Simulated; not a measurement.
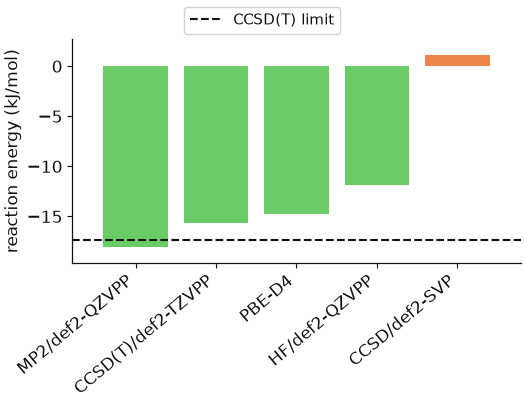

Electronic reaction energy of C₂H₆O₂Zn (C[O][Zn][O]C) + CH₅BO (CBO) → C₂H₇BO (CBOC) + CH₄O₂Zn (C[O][Zn][OH]) (SMILES in brackets) at several levels (functionals in def2-TZVPP unless a basis is named), isolated molecules at PBE0-D4 triple-zeta geometries, minima by their frequencies, no zero-point or thermal terms. The line is frozen-core CCSD(T) at the basis limit (MP2 extrapolated from triple and quadruple zeta, plus CCSD(T) less MP2 in a smaller set). Choice of cores on heavy atoms: Zn/Cu 3s3p. The distance of MP2/def2-QZVPP, CCSD(T)/def2-TZVPP and CCSD/def2-SVP to the limit includes basis error.

Question: What do zero-point energy and temperature add?

Answer: Zero-point change −1.2 kJ/mol; at 298.15 K and 1 bar the CCSD(T) limit plus thermal terms gives an enthalpy of reaction of −18.6 and a free energy of −17.7 kJ/mol (harmonic PBE0-D4 modes, ideal gas).

Question: Give the values.

Answer:
```tsv
level	kJ/mol	less CCSD(T) limit
MP2/def2-QZVPP	−18.1	−0.7
CCSD(T)/def2-TZVPP	−15.7	1.7
PBE-D4	−14.8	2.6
HF/def2-QZVPP	−11.8	5.6
CCSD/def2-SVP	1.2	18.6
CCSD(T) limit	−17.4	0.0
```

Caveats: no scalar relativity up to krypton; one conformer of each flexible molecule.
